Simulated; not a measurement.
Run report: CH9FSi2, molecular dynamics (part 1 of 5)

- system: CH9FSi2
- method: RKS BHLYP-D4/STO-3G

It belongs to a series of runs on one base structure; here: dynamics from the highest image of the converged band. Figures and captions count atoms from 1; the log counts them from 0 in places.

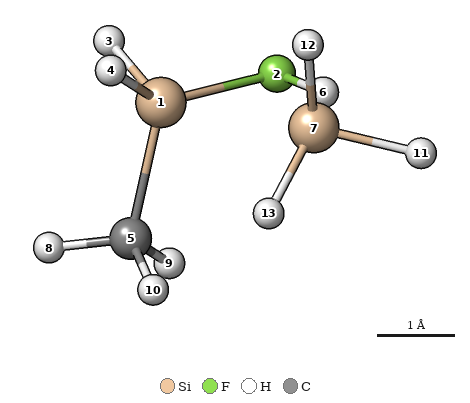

Fig. 1: The input geometry (ball-and-stick view, seen at a tilt; atoms are numbered from 1 in the order of the input). Bond lengths as drawn: C–H 1.09 Å, C–Si 1.86 Å, F–H 1.05 Å, F–Si 1.84 Å and H–Si 1.43 to 1.44 Å.

**The input**
```yaml
crystal:
  periodic: [false, false, false]
  atoms:
    - { symbol: Si, position_ang: [-0.876159, -0.381037, 0.389813] }
    - { symbol: F, position_ang: [-0.296535, -1.726991, -0.729577] }
    - { symbol: H, position_ang: [-1.838927, -1.347611, 0.845314] }
    - { symbol: H, position_ang: [-1.677906, 0.815883, 0.343877] }
    - { symbol: C, position_ang: [0.432523, -0.255812, 1.71053] }
    - { symbol: H, position_ang: [0.16909, -1.017281, -1.355577] }
    - { symbol: Si, position_ang: [0.349078, 0.797709, -1.573206] }
    - { symbol: H, position_ang: [-0.031766, -0.147615, 2.688756] }
    - { symbol: H, position_ang: [1.049445, -1.151985, 1.738574] }
    - { symbol: H, position_ang: [1.089357, 0.596652, 1.55688] }
    - { symbol: H, position_ang: [1.388702, 0.539903, -2.538039] }
    - { symbol: H, position_ang: [-0.674971, 1.455586, -2.333189] }
    - { symbol: H, position_ang: [0.918073, 1.822598, -0.74426] }
basis:
  gaussian: { orbitals: STO-3G }
hamiltonian:
  xc: { name: BHLYP }
  dispersion: d4
md:
  timestep: 0.5
  n_steps: 200
  ensemble: nve
  temperature: 300.0
  initial_velocities: maxwell_boltzmann
  seed: 9001
```

Machine: 1 thread of Arm Neoverse N1, 16 GiB of memory available, shared host.

Launch command:
```bash
dft run input.yaml --threads 1 --pin off --max-ram 2048MiB --backend cpu --events-out ev --progress --plain --runs-dir out
```

**What the program printed**
```
Engine: dft, aarch64-unknown-linux-gnu
Functional definition: BHLYP
  parameter a = 0.5
  exchange = (1 - a)*b88_x + a*exact_x
  correlation = lyp_c
507 factors; integrals over basis functions are off by at most 1.2e-5 eV
mean field evaluation 1: about -19415.5280 eV, gradient 1.8e1 eV
mean field evaluation 2: about -19416.5096 eV, gradient 9.0e0 eV
mean field evaluation 4: about -19416.7769 eV, gradient 3.6e-1 eV
mean field evaluation 8: about -19416.8105 eV, gradient 4.8e-3 eV
mean field -19416.81048432 eV, -713.5546241119 hartree, gradient 2.4e-5 eV, S^2 0.000000; 0 other end points of the search recorded, 0 dependent functions left out
the calculation of the forces begins
reference -19416.81061839 eV, -713.5546290389 hartree; 26, 26 occupied and 11, 11 virtual orbitals, 507 factors
md step     0: t =     0.00 fs  T =   300.0 K  F+E_penalty+E_count = -19417.14019023 eV  E_kin = 0.426558 eV  conserved = -19416.71363224 eV  (21 SCF iters)
these checks for a lower state are left out or cut short: starts, cluster_reference, orbital_swaps, neighbouring_geometries, increment
507 factors; integrals over basis functions are off by at most 1.2e-5 eV
mean field evaluation 16: about -19416.7921 eV, gradient 1.3e-1 eV
mean field -19416.79221632 eV, -713.5539527752 hartree, gradient 1.1e-5 eV, S^2 0.000000; 0 other end points of the search recorded, 0 dependent functions left out
the calculation of the forces begins
reference -19416.79235043 eV, -713.5539577037 hartree; 26, 26 occupied and 11, 11 virtual orbitals, 507 factors
md step     1: t =     0.50 fs  T =   287.2 K  F+E_penalty+E_count = -19417.12166312 eV  E_kin = 0.408316 eV  conserved = -19416.71334758 eV  (26 SCF iters)
[... from here on the SCF iterations and repeated set-up lines of each step are left out, up to the last step ...]
md step     2: t =     1.00 fs  T =   252.3 K  F+E_penalty+E_count = -19417.07111025 eV  E_kin = 0.358800 eV  conserved = -19416.71230999 eV  (26 SCF iters)
md step     3: t =     1.50 fs  T =   206.9 K  F+E_penalty+E_count = -19417.00513720 eV  E_kin = 0.294245 eV  conserved = -19416.71089192 eV  (26 SCF iters)
md step     4: t =     2.00 fs  T =   166.2 K  F+E_penalty+E_count = -19416.94598217 eV  E_kin = 0.236281 eV  conserved = -19416.70970122 eV  (26 SCF iters)
md step     5: t =     2.50 fs  T =   142.7 K  F+E_penalty+E_count = -19416.91218117 eV  E_kin = 0.202917 eV  conserved = -19416.70926369 eV  (20 SCF iters)
md step     6: t =     3.00 fs  T =   141.3 K  F+E_penalty+E_count = -19416.91061353 eV  E_kin = 0.200915 eV  conserved = -19416.70969840 eV  (20 SCF iters)
md step     7: t =     3.50 fs  T =   157.5 K  F+E_penalty+E_count = -19416.93465858 eV  E_kin = 0.223983 eV  conserved = -19416.71067544 eV  (20 SCF iters)
md step     8: t =     4.00 fs  T =   181.0 K  F+E_penalty+E_count = -19416.96908908 eV  E_kin = 0.257408 eV  conserved = -19416.71168143 eV  (26 SCF iters)
md step     9: t =     4.50 fs  T =   200.8 K  F+E_penalty+E_count = -19416.99789924 eV  E_kin = 0.285580 eV  conserved = -19416.71231964 eV  (26 SCF iters)
md step    10: t =     5.00 fs  T =   209.7 K  F+E_penalty+E_count = -19417.01056655 eV  E_kin = 0.298128 eV  conserved = -19416.71243878 eV  (26 SCF iters)
md step    11: t =     5.50 fs  T =   205.7 K  F+E_penalty+E_count = -19417.00464413 eV  E_kin = 0.292545 eV  conserved = -19416.71209896 eV  (26 SCF iters)
md step    12: t =     6.00 fs  T =   192.3 K  F+E_penalty+E_count = -19416.98497825 eV  E_kin = 0.273485 eV  conserved = -19416.71149374 eV  (26 SCF iters)
md step    13: t =     6.50 fs  T =   175.7 K  F+E_penalty+E_count = -19416.96069406 eV  E_kin = 0.249812 eV  conserved = -19416.71088159 eV  (26 SCF iters)
md step    14: t =     7.00 fs  T =   162.2 K  F+E_penalty+E_count = -19416.94113030 eV  E_kin = 0.230629 eV  conserved = -19416.71050114 eV  (27 SCF iters)
md step    15: t =     7.50 fs  T =   155.9 K  F+E_penalty+E_count = -19416.93209983 eV  E_kin = 0.221624 eV  conserved = -19416.71047598 eV  (26 SCF iters)
md step    16: t =     8.00 fs  T =   157.0 K  F+E_penalty+E_count = -19416.93395982 eV  E_kin = 0.223201 eV  conserved = -19416.71075921 eV  (24 SCF iters)
md step    17: t =     8.50 fs  T =   162.6 K  F+E_penalty+E_count = -19416.94231647 eV  E_kin = 0.231150 eV  conserved = -19416.71116618 eV  (26 SCF iters)
md step    18: t =     9.00 fs  T =   168.4 K  F+E_penalty+E_count = -19416.95088062 eV  E_kin = 0.239412 eV  conserved = -19416.71146837 eV  (26 SCF iters)
md step    19: t =     9.50 fs  T =   171.3 K  F+E_penalty+E_count = -19416.95504496 eV  E_kin = 0.243558 eV  conserved = -19416.71148725 eV  (27 SCF iters)
md step    20: t =    10.00 fs  T =   171.2 K  F+E_penalty+E_count = -19416.95464901 eV  E_kin = 0.243475 eV  conserved = -19416.71117419 eV  (27 SCF iters)
md step    21: t =    10.50 fs  T =   171.6 K  F+E_penalty+E_count = -19416.95463573 eV  E_kin = 0.243966 eV  conserved = -19416.71066965 eV  (21 SCF iters)
md step    22: t =    11.00 fs  T =   177.6 K  F+E_penalty+E_count = -19416.96276638 eV  E_kin = 0.252488 eV  conserved = -19416.71027838 eV  (21 SCF iters)
md step    23: t =    11.50 fs  T =   193.2 K  F+E_penalty+E_count = -19416.98494144 eV  E_kin = 0.274648 eV  conserved = -19416.71029332 eV  (27 SCF iters)
md step    24: t =    12.00 fs  T =   218.1 K  F+E_penalty+E_count = -19417.02082831 eV  E_kin = 0.310065 eV  conserved = -19416.71076333 eV  (27 SCF iters)
md step    25: t =    12.50 fs  T =   247.4 K  F+E_penalty+E_count = -19417.06314590 eV  E_kin = 0.351709 eV  conserved = -19416.71143713 eV  (27 SCF iters)
md step    26: t =    13.00 fs  T =   273.9 K  F+E_penalty+E_count = -19417.10141405 eV  E_kin = 0.389465 eV  conserved = -19416.71194865 eV  (27 SCF iters)
md step    27: t =    13.50 fs  T =   292.2 K  F+E_penalty+E_count = -19417.12751025 eV  E_kin = 0.415458 eV  conserved = -19416.71205266 eV  (27 SCF iters)
md step    28: t =    14.00 fs  T =   300.9 K  F+E_penalty+E_count = -19417.13957052 eV  E_kin = 0.427859 eV  conserved = -19416.71171160 eV  (26 SCF iters)
md step    29: t =    14.50 fs  T =   303.6 K  F+E_penalty+E_count = -19417.14276426 eV  E_kin = 0.431718 eV  conserved = -19416.71104626 eV  (27 SCF iters)
md step    30: t =    15.00 fs  T =   307.5 K  F+E_penalty+E_count = -19417.14750118 eV  E_kin = 0.437240 eV  conserved = -19416.71026138 eV  (26 SCF iters)
md step    31: t =    15.50 fs  T =   321.1 K  F+E_penalty+E_count = -19417.16616706 eV  E_kin = 0.456566 eV  conserved = -19416.70960124 eV  (27 SCF iters)
md step    32: t =    16.00 fs  T =   351.6 K  F+E_penalty+E_count = -19417.20919427 eV  E_kin = 0.499889 eV  conserved = -19416.70930525 eV  (26 SCF iters, 3 dispersion substeps)
md step    33: t =    16.50 fs  T =   402.1 K  F+E_penalty+E_count = -19417.28129048 eV  E_kin = 0.571762 eV  conserved = -19416.70952867 eV  (26 SCF iters, 3 dispersion substeps)
md step    34: t =    17.00 fs  T =   470.4 K  F+E_penalty+E_count = -19417.37908026 eV  E_kin = 0.668821 eV  conserved = -19416.71025913 eV  (26 SCF iters, 3 dispersion substeps)
md step    35: t =    17.50 fs  T =   548.7 K  F+E_penalty+E_count = -19417.49142139 eV  E_kin = 0.780131 eV  conserved = -19416.71129020 eV  (23 SCF iters, 3 dispersion substeps)
md step    36: t =    18.00 fs  T =   626.2 K  F+E_penalty+E_count = -19417.60271888 eV  E_kin = 0.890429 eV  conserved = -19416.71229014 eV  (26 SCF iters, 3 dispersion substeps)
md step    37: t =    18.50 fs  T =   692.9 K  F+E_penalty+E_count = -19417.69816822 eV  E_kin = 0.985244 eV  conserved = -19416.71292431 eV  (26 SCF iters, 3 dispersion substeps)
md step    38: t =    19.00 fs  T =   742.7 K  F+E_penalty+E_count = -19417.76900278 eV  E_kin = 1.056024 eV  conserved = -19416.71297829 eV  (26 SCF iters, 3 dispersion substeps)
md step    39: t =    19.50 fs  T =   775.9 K  F+E_penalty+E_count = -19417.81573900 eV  E_kin = 1.103278 eV  conserved = -19416.71246135 eV  (26 SCF iters, 3 dispersion substeps)
md step    40: t =    20.00 fs  T =   799.1 K  F+E_penalty+E_count = -19417.84785466 eV  E_kin = 1.136222 eV  conserved = -19416.71163308 eV  (26 SCF iters, 3 dispersion substeps)
md step    41: t =    20.50 fs  T =   822.0 K  F+E_penalty+E_count = -19417.87961999 eV  E_kin = 1.168738 eV  conserved = -19416.71088156 eV  (26 SCF iters, 3 dispersion substeps)
md step    42: t =    21.00 fs  T =   853.5 K  F+E_penalty+E_count = -19417.92403664 eV  E_kin = 1.213547 eV  conserved = -19416.71048966 eV  (26 SCF iters, 3 dispersion substeps)
md step    43: t =    21.50 fs  T =   898.7 K  F+E_penalty+E_count = -19417.98838059 eV  E_kin = 1.277892 eV  conserved = -19416.71048903 eV  (26 SCF iters, 3 dispersion substeps)
md step    44: t =    22.00 fs  T =   958.4 K  F+E_penalty+E_count = -19418.07345289 eV  E_kin = 1.362693 eV  conserved = -19416.71076004 eV  (26 SCF iters, 3 dispersion substeps)
md step    45: t =    22.50 fs  T =  1029.7 K  F+E_penalty+E_count = -19418.17526991 eV  E_kin = 1.464061 eV  conserved = -19416.71120885 eV  (26 SCF iters, 3 dispersion substeps)
md step    46: t =    23.00 fs  T =  1107.7 K  F+E_penalty+E_count = -19418.28671360 eV  E_kin = 1.574926 eV  conserved = -19416.71178765 eV  (26 SCF iters, 3 dispersion substeps)
md step    47: t =    23.50 fs  T =  1186.0 K  F+E_penalty+E_count = -19418.39865070 eV  E_kin = 1.686260 eV  conserved = -19416.71239097 eV  (26 SCF iters, 3 dispersion substeps)
md step    48: t =    24.00 fs  T =  1258.2 K  F+E_penalty+E_count = -19418.50175756 eV  E_kin = 1.788926 eV  conserved = -19416.71283117 eV  (26 SCF iters, 3 dispersion substeps)
md step    49: t =    24.50 fs  T =  1319.6 K  F+E_penalty+E_count = -19418.58929881 eV  E_kin = 1.876334 eV  conserved = -19416.71296499 eV  (26 SCF iters, 3 dispersion substeps)
md step    50: t =    25.00 fs  T =  1368.8 K  F+E_penalty+E_count = -19418.65913116 eV  E_kin = 1.946306 eV  conserved = -19416.71282513 eV  (26 SCF iters, 3 dispersion substeps)
md step    51: t =    25.50 fs  T =  1407.0 K  F+E_penalty+E_count = -19418.71315802 eV  E_kin = 2.000557 eV  conserved = -19416.71260087 eV  (26 SCF iters, 3 dispersion substeps)
md step    52: t =    26.00 fs  T =  1436.2 K  F+E_penalty+E_count = -19418.75455329 eV  E_kin = 2.042070 eV  conserved = -19416.71248315 eV  (26 SCF iters, 3 dispersion substeps)
md step    53: t =    26.50 fs  T =  1457.6 K  F+E_penalty+E_count = -19418.78499150 eV  E_kin = 2.072471 eV  conserved = -19416.71252099 eV  (21 SCF iters, 3 dispersion substeps)
md step    54: t =    27.00 fs  T =  1470.9 K  F+E_penalty+E_count = -19418.80398224 eV  E_kin = 2.091385 eV  conserved = -19416.71259735 eV  (26 SCF iters, 3 dispersion substeps)
md step    55: t =    27.50 fs  T =  1475.6 K  F+E_penalty+E_count = -19418.81064984 eV  E_kin = 2.098128 eV  conserved = -19416.71252164 eV  (24 SCF iters, 3 dispersion substeps)
md step    56: t =    28.00 fs  T =  1473.0 K  F+E_penalty+E_count = -19418.80660847 eV  E_kin = 2.094454 eV  conserved = -19416.71215443 eV  (24 SCF iters, 3 dispersion substeps)
md step    57: t =    28.50 fs  T =  1467.4 K  F+E_penalty+E_count = -19418.79797035 eV  E_kin = 2.086445 eV  conserved = -19416.71152485 eV  (23 SCF iters, 3 dispersion substeps)
md step    58: t =    29.00 fs  T =  1465.6 K  F+E_penalty+E_count = -19418.79470971 eV  E_kin = 2.083824 eV  conserved = -19416.71088545 eV  (24 SCF iters, 3 dispersion substeps)
md step    59: t =    29.50 fs  T =  1474.2 K  F+E_penalty+E_count = -19418.80666097 eV  E_kin = 2.096036 eV  conserved = -19416.71062460 eV  (24 SCF iters, 3 dispersion substeps)
md step    60: t =    30.00 fs  T =  1495.7 K  F+E_penalty+E_count = -19418.83765644 eV  E_kin = 2.126646 eV  conserved = -19416.71101004 eV  (23 SCF iters, 3 dispersion substeps)
md step    61: t =    30.50 fs  T =  1525.9 K  F+E_penalty+E_count = -19418.88161748 eV  E_kin = 2.169657 eV  conserved = -19416.71196028 eV  (24 SCF iters, 3 dispersion substeps)
md step    62: t =    31.00 fs  T =  1554.9 K  F+E_penalty+E_count = -19418.92394536 eV  E_kin = 2.210918 eV  conserved = -19416.71302765 eV  (24 SCF iters, 3 dispersion substeps)
md step    63: t =    31.50 fs  T =  1571.4 K  F+E_penalty+E_count = -19418.94809007 eV  E_kin = 2.234381 eV  conserved = -19416.71370910 eV  (23 SCF iters, 3 dispersion substeps)
md step    64: t =    32.00 fs  T =  1568.2 K  F+E_penalty+E_count = -19418.94337019 eV  E_kin = 2.229699 eV  conserved = -19416.71367147 eV  (24 SCF iters, 3 dispersion substeps)
md step    65: t =    32.50 fs  T =  1545.4 K  F+E_penalty+E_count = -19418.91025746 eV  E_kin = 2.197403 eV  conserved = -19416.71285416 eV  (24 SCF iters, 3 dispersion substeps)
md step    66: t =    33.00 fs  T =  1512.0 K  F+E_penalty+E_count = -19418.86138486 eV  E_kin = 2.149918 eV  conserved = -19416.71146676 eV  (23 SCF iters, 3 dispersion substeps)
md step    67: t =    33.50 fs  T =  1482.7 K  F+E_penalty+E_count = -19418.81820874 eV  E_kin = 2.108256 eV  conserved = -19416.70995254 eV  (23 SCF iters, 3 dispersion substeps)
md step    68: t =    34.00 fs  T =  1473.6 K  F+E_penalty+E_count = -19418.80405623 eV  E_kin = 2.095188 eV  conserved = -19416.70886865 eV  (24 SCF iters, 3 dispersion substeps)
md step    69: t =    34.50 fs  T =  1495.8 K  F+E_penalty+E_count = -19418.83550742 eV  E_kin = 2.126833 eV  conserved = -19416.70867415 eV  (24 SCF iters, 3 dispersion substeps)
md step    70: t =    35.00 fs  T =  1551.4 K  F+E_penalty+E_count = -19418.91538327 eV  E_kin = 2.205883 eV  conserved = -19416.70949983 eV  (23 SCF iters, 3 dispersion substeps)
md step    71: t =    35.50 fs  T =  1631.5 K  F+E_penalty+E_count = -19419.03079654 eV  E_kin = 2.319747 eV  conserved = -19416.71104961 eV  (21 SCF iters, 3 dispersion substeps)
md step    72: t =    36.00 fs  T =  1719.5 K  F+E_penalty+E_count = -19419.15766918 eV  E_kin = 2.444934 eV  conserved = -19416.71273551 eV  (24 SCF iters, 3 dispersion substeps)
md step    73: t =    36.50 fs  T =  1797.5 K  F+E_penalty+E_count = -19419.26972801 eV  E_kin = 2.555778 eV  conserved = -19416.71395019 eV  (24 SCF iters, 3 dispersion substeps)
md step    74: t =    37.00 fs  T =  1852.2 K  F+E_penalty+E_count = -19419.34791770 eV  E_kin = 2.633618 eV  conserved = -19416.71429951 eV  (24 SCF iters, 3 dispersion substeps)
md step    75: t =    37.50 fs  T =  1879.8 K  F+E_penalty+E_count = -19419.38659024 eV  E_kin = 2.672867 eV  conserved = -19416.71372354 eV  (24 SCF iters, 3 dispersion substeps)
md step    76: t =    38.00 fs  T =  1886.2 K  F+E_penalty+E_count = -19419.39449301 eV  E_kin = 2.681983 eV  conserved = -19416.71250975 eV  (25 SCF iters, 3 dispersion substeps)
md step    77: t =    38.50 fs  T =  1884.2 K  F+E_penalty+E_count = -19419.39025831 eV  E_kin = 2.679063 eV  conserved = -19416.71119570 eV  (24 SCF iters, 3 dispersion substeps)
md step    78: t =    39.00 fs  T =  1887.4 K  F+E_penalty+E_count = -19419.39399179 eV  E_kin = 2.683630 eV  conserved = -19416.71036202 eV  (25 SCF iters, 3 dispersion substeps)
md step    79: t =    39.50 fs  T =  1904.8 K  F+E_penalty+E_count = -19419.41862425 eV  E_kin = 2.708353 eV  conserved = -19416.71027126 eV  (24 SCF iters, 3 dispersion substeps)
md step    80: t =    40.00 fs  T =  1937.6 K  F+E_penalty+E_count = -19419.46572849 eV  E_kin = 2.754946 eV  conserved = -19416.71078290 eV  (25 SCF iters, 3 dispersion substeps)
md step    81: t =    40.50 fs  T =  1980.4 K  F+E_penalty+E_count = -19419.52743520 eV  E_kin = 2.815914 eV  conserved = -19416.71152131 eV  (25 SCF iters, 3 dispersion substeps)
md step    82: t =    41.00 fs  T =  2025.4 K  F+E_penalty+E_count = -19419.59203624 eV  E_kin = 2.879886 eV  conserved = -19416.71215072 eV  (25 SCF iters, 3 dispersion substeps)
md step    83: t =    41.50 fs  T =  2065.4 K  F+E_penalty+E_count = -19419.64923692 eV  E_kin = 2.936723 eV  conserved = -19416.71251364 eV  (25 SCF iters, 3 dispersion substeps)
md step    84: t =    42.00 fs  T =  2096.0 K  F+E_penalty+E_count = -19419.69283678 eV  E_kin = 2.980229 eV  conserved = -19416.71260807 eV  (25 SCF iters, 3 dispersion substeps)
md step    85: t =    42.50 fs  T =  2115.9 K  F+E_penalty+E_count = -19419.72096646 eV  E_kin = 3.008452 eV  conserved = -19416.71251477 eV  (25 SCF iters, 3 dispersion substeps)
md step    86: t =    43.00 fs  T =  2125.8 K  F+E_penalty+E_count = -19419.73489798 eV  E_kin = 3.022540 eV  conserved = -19416.71235767 eV  (24 SCF iters, 3 dispersion substeps)
md step    87: t =    43.50 fs  T =  2127.5 K  F+E_penalty+E_count = -19419.73720173 eV  E_kin = 3.024980 eV  conserved = -19416.71222192 eV  (25 SCF iters, 3 dispersion substeps)
md step    88: t =    44.00 fs  T =  2122.5 K  F+E_penalty+E_count = -19419.73011950 eV  E_kin = 3.017955 eV  conserved = -19416.71216420 eV  (25 SCF iters, 3 dispersion substeps)
md step    89: t =    44.50 fs  T =  2111.7 K  F+E_penalty+E_count = -19419.71474696 eV  E_kin = 3.002604 eV  conserved = -19416.71214307 eV  (20 SCF iters, 3 dispersion substeps)
md step    90: t =    45.00 fs  T =  2095.5 K  F+E_penalty+E_count = -19419.69160982 eV  E_kin = 2.979547 eV  conserved = -19416.71206327 eV  (25 SCF iters, 3 dispersion substeps)
md step    91: t =    45.50 fs  T =  2074.9 K  F+E_penalty+E_count = -19419.66205298 eV  E_kin = 2.950190 eV  conserved = -19416.71186336 eV  (24 SCF iters, 3 dispersion substeps)
md step    92: t =    46.00 fs  T =  2052.0 K  F+E_penalty+E_count = -19419.62918778 eV  E_kin = 2.917617 eV  conserved = -19416.71157116 eV  (25 SCF iters, 3 dispersion substeps)
md step    93: t =    46.50 fs  T =  2030.0 K  F+E_penalty+E_count = -19419.59758278 eV  E_kin = 2.886312 eV  conserved = -19416.71127087 eV  (25 SCF iters, 3 dispersion substeps)
md step    94: t =    47.00 fs  T =  2012.1 K  F+E_penalty+E_count = -19419.57202520 eV  E_kin = 2.860969 eV  conserved = -19416.71105629 eV  (25 SCF iters, 3 dispersion substeps)
md step    95: t =    47.50 fs  T =  2000.9 K  F+E_penalty+E_count = -19419.55597195 eV  E_kin = 2.844943 eV  conserved = -19416.71102850 eV  (25 SCF iters, 3 dispersion substeps)
md step    96: t =    48.00 fs  T =  1996.3 K  F+E_penalty+E_count = -19419.54981918 eV  E_kin = 2.838529 eV  conserved = -19416.71129020 eV  (25 SCF iters, 3 dispersion substeps)
md step    97: t =    48.50 fs  T =  1995.6 K  F+E_penalty+E_count = -19419.54929101 eV  E_kin = 2.837440 eV  conserved = -19416.71185093 eV  (25 SCF iters, 3 dispersion substeps)
md step    98: t =    49.00 fs  T =  1992.4 K  F+E_penalty+E_count = -19419.54540405 eV  E_kin = 2.832880 eV  conserved = -19416.71252400 eV  (25 SCF iters, 3 dispersion substeps)
md step    99: t =    49.50 fs  T =  1979.4 K  F+E_penalty+E_count = -19419.52739368 eV  E_kin = 2.814405 eV  conserved = -19416.71298831 eV  (25 SCF iters, 3 dispersion substeps)
md step   100: t =    50.00 fs  T =  1951.4 K  F+E_penalty+E_count = -19419.48763449 eV  E_kin = 2.774644 eV  conserved = -19416.71299072 eV  (25 SCF iters, 3 dispersion substeps)
md step   101: t =    50.50 fs  T =  1908.2 K  F+E_penalty+E_count = -19419.42562227 eV  E_kin = 2.713140 eV  conserved = -19416.71248274 eV  (25 SCF iters, 3 dispersion substeps)
md step   102: t =    51.00 fs  T =  1854.8 K  F+E_penalty+E_count = -19419.34891091 eV  E_kin = 2.637308 eV  conserved = -19416.71160282 eV  (25 SCF iters, 3 dispersion substeps)
md step   103: t =    51.50 fs  T =  1800.8 K  F+E_penalty+E_count = -19419.27110377 eV  E_kin = 2.560520 eV  conserved = -19416.71058368 eV  (25 SCF iters, 3 dispersion substeps)
md step   104: t =    52.00 fs  T =  1757.2 K  F+E_penalty+E_count = -19419.20818904 eV  E_kin = 2.498503 eV  conserved = -19416.70968572 eV  (25 SCF iters, 3 dispersion substeps)
md step   105: t =    52.50 fs  T =  1733.8 K  F+E_penalty+E_count = -19419.17432461 eV  E_kin = 2.465168 eV  conserved = -19416.70915681 eV  (25 SCF iters, 3 dispersion substeps)
```

Timing: the BHLYP-D4/STO-3G dynamics run behind this (13 atoms in its input) took 12 min (wall time) on one thread of Arm Neoverse N1. The machine was shared, so the time is rough. The program was a development build.
